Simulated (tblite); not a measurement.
# GFN1-xTB run of CH2OSSe (SMILES O=C(S)[SeH])

Aim: the vertical singlet–triplet gap of CH2OSSe at GFN1-xTB, from 2 runs. 

The calculation is run with tblite 0.8.0.

31 further runs of the same task are left out: 31 set aside as unsound or not needed.

### Step 1. The system as given

CH2OSSe: 6 atoms, total charge 0, spin state singlet. SMILES: `O=C(S)[SeH]`. The shape comes from GFN2-xTB, which is rough for such elements, and wasn't checked as a minimum. This is one conformer, not always the lowest.

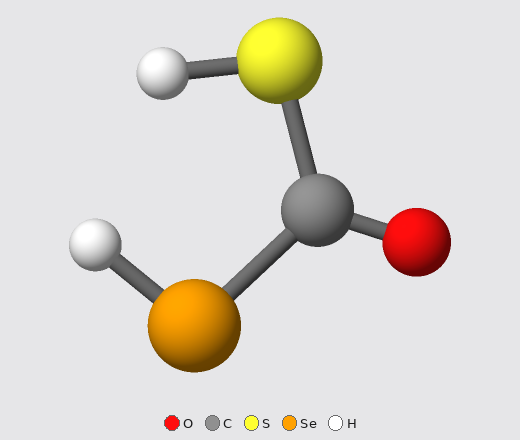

Viewed from a chosen angle; oxygen red, carbon grey, sulfur yellow, selenium orange, hydrogen white.

### Step 2. Energy and forces at GFN1-xTB

script.py

```python
import json
import numpy as np
from tblite.interface import Calculator

symbols = ["O", "C", "S", "Se", "H", "H"]
numbers = np.array([8, 6, 16, 34, 1, 1])
positions = np.array([  # bohr
    [-1.170648, -2.868510, 2.306014],
    [-0.430064, -1.244215, 0.947811],
    [2.399763, -1.557550, -0.806403],
    [-2.390277, 1.843163, 0.650255],
    [2.338517, 0.697725, -1.948591],
    [-0.747311, 3.129386, -1.149086],
])

tb = Calculator("GFN1-xTB", numbers, positions, charge=0, uhf=0)
tb.set("verbosity", 0)
tb.set("accuracy", 0.1)
tb.add("spin-polarization", 1.0)
sp = tb.singlepoint()

print(f"total energy: {sp.get('energy') * 2625.4996:.8f} kJ/mol")
eps = np.atleast_2d(sp.get("orbital-energies")) * 27.211386
occ = np.atleast_2d(sp.get("orbital-occupations"))
filled = occ.sum(axis=0) if eps.shape[0] == 1 else occ[0]
homo = np.nonzero(filled > 0.5)[0].max()
print(f"HOMO {eps[0, homo]:.4f} eV")
if homo + 1 < eps.shape[1]:
    print(f"LUMO {eps[0, homo + 1]:.4f} eV, gap {eps[0, homo + 1] - eps[0, homo]:.4f} eV")
mu = sp.get("dipole") * 2.541746
print(f"|mu|: {np.linalg.norm(mu):.4f} D, components " + " ".join(f"{c:.4f}" for c in mu))
q = sp.get("charges")
g = sp.get("gradient")
print("atom     charge      dE/dx        dE/dy        dE/dz   (Eh/bohr)")
for i, s in enumerate(symbols):
    print(f"{s:<2}{i + 1:<3} {q[i]:9.4f} {g[i, 0]:12.7f} {g[i, 1]:12.7f} {g[i, 2]:12.7f}")
print(f"gradient norm {np.linalg.norm(g):.6f} Eh/bohr")
out = {k: np.asarray(sp.get(k)).tolist() for k in ("energy", "gradient", "charges", "dipole", "orbital-energies", "orbital-occupations")}
out.update(symbols=symbols, positions=(positions * 0.529177210903).tolist())
json.dump(out, open("results.json", "w"))
```

The run is started by

```sh
python script.py
```

Log:

```text
total energy: -39196.31152429 kJ/mol
HOMO -11.5037 eV
LUMO -7.4436 eV, gap 4.0600 eV
|mu|: 4.6115 D, components 0.8223 3.7612 -2.5384
atom     charge      dE/dx        dE/dy        dE/dz   (Eh/bohr)
O 1     -0.4744   -0.0001504    0.0053915   -0.0027458
C 2      0.4168    0.0013255   -0.0135147    0.0062322
S 3     -0.1383    0.0068297   -0.0063900   -0.0012862
Se4      0.0185   -0.0089780    0.0077542    0.0020229
H 5      0.1303   -0.0019075    0.0060601   -0.0018787
H 6      0.0471    0.0028808    0.0006988   -0.0023443
gradient norm 0.023495 Eh/bohr
```

Wall time 0.7 s (1 thread of Intel Xeon at 2.50GHz (Skylake/Cascade Lake), shared host).

### Step 3. The triplet

run.py

```python
"""GFN1-xTB energy and gradient"""
import json
import numpy as np
from tblite.interface import Calculator
from tblite.interface import symbols_to_numbers

geometry = """
O     -0.619480    -1.517950     1.220290
C     -0.227580    -0.658410     0.501560
S      1.269900    -0.824220    -0.426730
Se    -1.264880     0.975360     0.344100
H      1.237490     0.369220    -1.031150
H     -0.395460     1.656000    -0.608070
"""
lines = [l.split() for l in geometry.strip().splitlines()]
symbols = [l[0] for l in lines]
numbers = np.array(symbols_to_numbers(symbols))
positions = np.array([l[1:4] for l in lines], float) / 0.529177210903

calculator = Calculator("GFN1-xTB", numbers, positions, charge=0, uhf=2)
calculator.set("accuracy", 0.1)
calculator.add("spin-polarization", 1.0)
result = calculator.singlepoint()

print(f"Energy: {result.get('energy') * 2625.4996:.8f} kJ/mol")
eps = np.atleast_2d(result.get("orbital-energies")) * 27.211386
occ = np.atleast_2d(result.get("orbital-occupations"))
filled = occ.sum(axis=0) if eps.shape[0] == 1 else occ[0]
homo = np.nonzero(filled > 0.5)[0].max()
print(f"HOMO {eps[0, homo]:.4f} eV")
if homo + 1 < eps.shape[1]:
    print(f"LUMO {eps[0, homo + 1]:.4f} eV, gap {eps[0, homo + 1] - eps[0, homo]:.4f} eV")
mu = result.get("dipole") * 2.541746
print(f"Dipole moment: {np.linalg.norm(mu):.4f} D, components " + " ".join(f"{c:.4f}" for c in mu))
q = result.get("charges")
g = result.get("gradient")
print("atom     charge      dE/dx        dE/dy        dE/dz   (Eh/bohr)")
for i, s in enumerate(symbols):
    print(f"{s:<2}{i + 1:<3} {q[i]:9.4f} {g[i, 0]:12.7f} {g[i, 1]:12.7f} {g[i, 2]:12.7f}")
print(f"gradient norm {np.linalg.norm(g):.6f} Eh/bohr")
out = {k: np.asarray(result.get(k)).tolist() for k in ("energy", "gradient", "charges", "dipole", "orbital-energies", "orbital-occupations")}
out.update(symbols=symbols, positions=(positions * 0.529177210903).tolist())
json.dump(out, open("results.json", "w"))
```

The run is started by

```sh
python run.py
```

Log:

```text
------------------------------------------------------------
  cycle        total energy    energy error   density error
------------------------------------------------------------
      1     -14.47479365444  -1.4550094E+01   4.5958151E-01
      2     -14.21886796318   2.5592569E-01   3.8266748E-01
      3     -14.47626911642  -2.5740115E-01   3.1657937E-01
      4     -14.64067718384  -1.6440807E-01   1.9853568E-01
      5     -14.60478271130   3.5894473E-02   1.8683581E-01
      6     -14.67003665096  -6.5253940E-02   1.5255920E-01
      7     -14.68303358727  -1.2996936E-02   1.4500230E-01
      8     -14.51257282833   1.7046076E-01   2.4788792E-01
      9     -14.54555352870  -3.2980700E-02   2.5470112E-01
     10     -14.73388989641  -1.8833637E-01   9.8009090E-02
     11     -14.75561342399  -2.1723528E-02   7.4803713E-02
     12     -14.75898205355  -3.3686296E-03   5.6436226E-02
     13     -14.76722517261  -8.2431191E-03   2.0776527E-02
     14     -14.76649080941   7.3436320E-04   3.1050807E-02
     15     -14.76528862487   1.2021845E-03   3.1422687E-02
     16     -14.76890015568  -3.6115308E-03   7.6217215E-03
     17     -14.76881157556   8.8580116E-05   6.0364172E-03
     18     -14.76893661891  -1.2504335E-04   2.4312499E-03
     19     -14.76893302925   3.5896521E-06   3.2863687E-03
     20     -14.76894227745  -9.2481933E-06   2.3007919E-03
     21     -14.76894486575  -2.5883036E-06   1.1759207E-03
     22     -14.76894557473  -7.0897605E-07   4.7883424E-04
     23     -14.76894546229   1.1243916E-07   2.6793445E-04
     24     -14.76894558843  -1.2614078E-07   1.5767154E-04
     25     -14.76894561266  -2.4235938E-08   1.3590736E-04
     26     -14.76894563655  -2.3882343E-08   6.6854096E-05
     27     -14.76894563673  -1.8704505E-10   2.3096422E-05
     28     -14.76894563643   2.9894132E-10   2.3459231E-05
     29     -14.76894563710  -6.6927086E-10   6.1543406E-06
     30     -14.76894563723  -1.2428814E-10   1.4225342E-06
------------------------------------------------------------

 total:                                   0.033 sec
Energy: -38775.86086297 kJ/mol
HOMO -7.1696 eV
LUMO -6.7291 eV, gap 0.4405 eV
Dipole moment: 5.2090 D, components 0.5241 4.4303 -2.6890
atom     charge      dE/dx        dE/dy        dE/dz   (Eh/bohr)
O 1     -0.4490    0.0430541    0.0844920   -0.0737084
C 2      0.2726   -0.0378393   -0.0781302    0.0668127
S 3     -0.1040    0.0005244   -0.0118908    0.0059061
Se4      0.0934   -0.0058088   -0.0005521    0.0042346
H 5      0.1258   -0.0035124    0.0057954   -0.0006747
H 6      0.0613    0.0035820    0.0002857   -0.0025703
gradient norm 0.163463 Eh/bohr
```

Run time: 0.51 s. Hardware: 1 thread of Intel Xeon at 2.50GHz (Skylake/Cascade Lake), shared host.

### Step 4. Outcome

At GFN1-xTB:

```
                                        quantity         value
                           singlet: total energy  -14.92909 Eh
                          singlet: dipole moment        4.61 D
                            singlet: HOMO energy     -11.50 eV
                            singlet: LUMO energy      -7.44 eV
                          singlet: HOMO–LUMO gap       4.06 eV
               singlet: largest force on an atom    0.768 eV/Å
                           triplet: total energy  -14.76895 Eh
                          triplet: dipole moment        5.21 D
  triplet: HOMO energy (as the program lists it)      -7.17 eV
  triplet: LUMO energy (as the program lists it)      -6.73 eV
               triplet: largest force on an atom    6.176 eV/Å
vertical energy of the triplet above the singlet      4.358 eV
```

In words: At this shape the triplet lies 4.36 eV (420 kJ/mol) above the singlet. The largest force (singlet) is 0.77 eV/Å: the shape isn't a stationary point for this species at this level.
